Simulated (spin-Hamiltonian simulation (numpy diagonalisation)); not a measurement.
# Muonium with a hyperfine coupling of 624 MHz

Computed from the exact levels of a muon and an electron spin that couple to one another. The muon's hyperfine coupling is 624 MHz, the same in all directions. In the right-hand plot larger points have a larger amplitude, and those under 0.02 are left out.

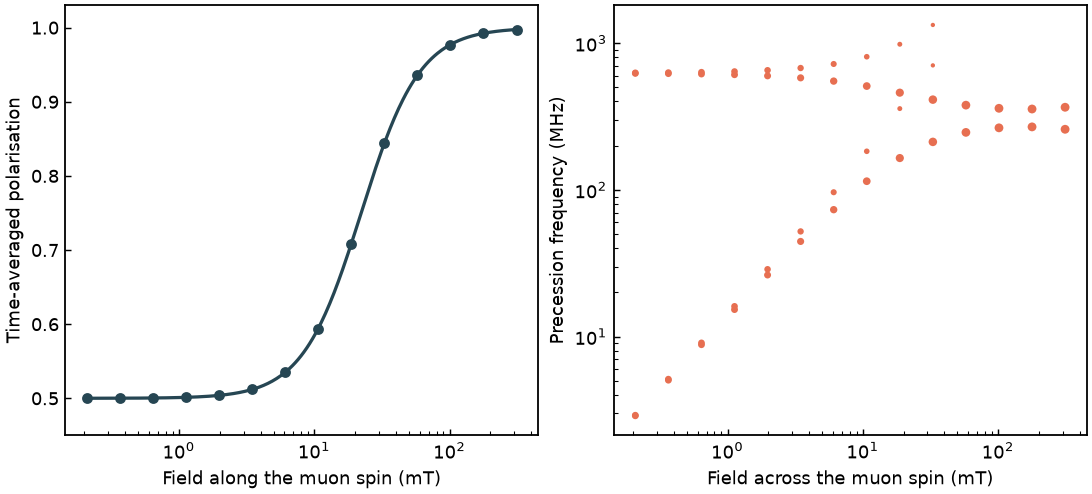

At low field half of the polarisation is lost to oscillations between muon and electron. A field along the spin restores it: P = 1/2 + x²/(2(1 + x²)) with x = B/B₀ (the line). B₀ is the hyperfine coupling over the summed gyromagnetic ratios, 22.2 mT here, and there P is 0.75. At 312 mT across the spin two frequencies remain, 258.65 and 365.35 MHz; their sum is the hyperfine coupling.
